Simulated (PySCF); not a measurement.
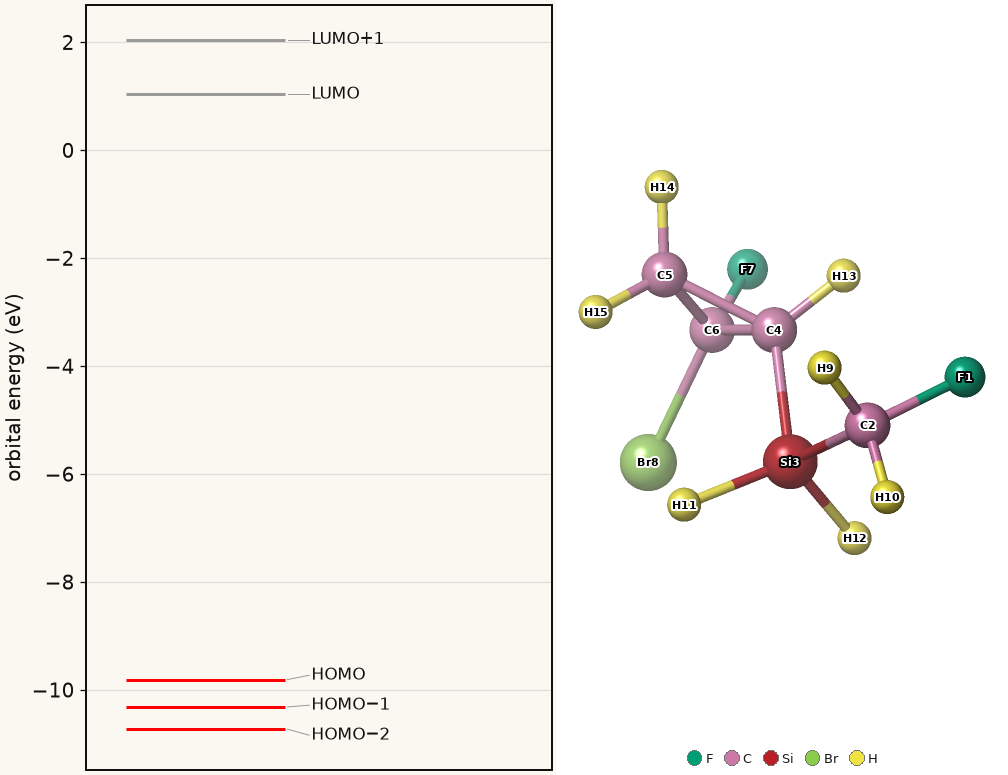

C₄H₇BrF₂Si, SMILES FC[SiH2][C@@H]1C[C@]1(F)Br. Kohn-Sham orbital energies near the frontier, ωB97X-D/def2-SVPD, PySCF, at a GFN2-xTB geometry (no frequency check), isolated molecule; empty levels in grey, levels within 0.03 eV side by side.

Q: Where do the frontier orbitals lie?

A: HOMO at −9.81 eV, LUMO at 1.04 eV, 10.85 eV apart.

Q: How far below the HOMO does the next level lie?

A: 0.51 eV.

Q: List the levels with the atoms that carry most of them (a dash for levels above zero or within 0.03 eV of another, where shares mean little).

A:
| orbital | energy (eV) | Löwdin shares |
| --- | --- | --- |
| LUMO+1 | 2.05 | – |
| LUMO | 1.04 | – |
| HOMO | −9.81 | Br8 48 %, C6 16 %, C5 11 % |
| HOMO−1 | −10.32 | Br8 52 %, C2 12 %, F1 10 % |
| HOMO−2 | −10.73 | Br8 34 %, C2 13 %, F1 11 % |

Note: the tight-binding geometry is rougher than a DFT one and adds to the error; spin-orbit coupling is left out, and with Br it can shift these levels and split any degenerate set; one conformer of a flexible molecule; empty levels above zero depend strongly on the basis.

Cost: the TDDFT wB97X-D/def2-SVPD run behind this (15 atoms in its input) took 3.1 min of wall time on one thread of Intel Xeon at 2.5 GHz, with a peak memory of 1.1 GiB. The host was shared with other jobs, which can slow a run.
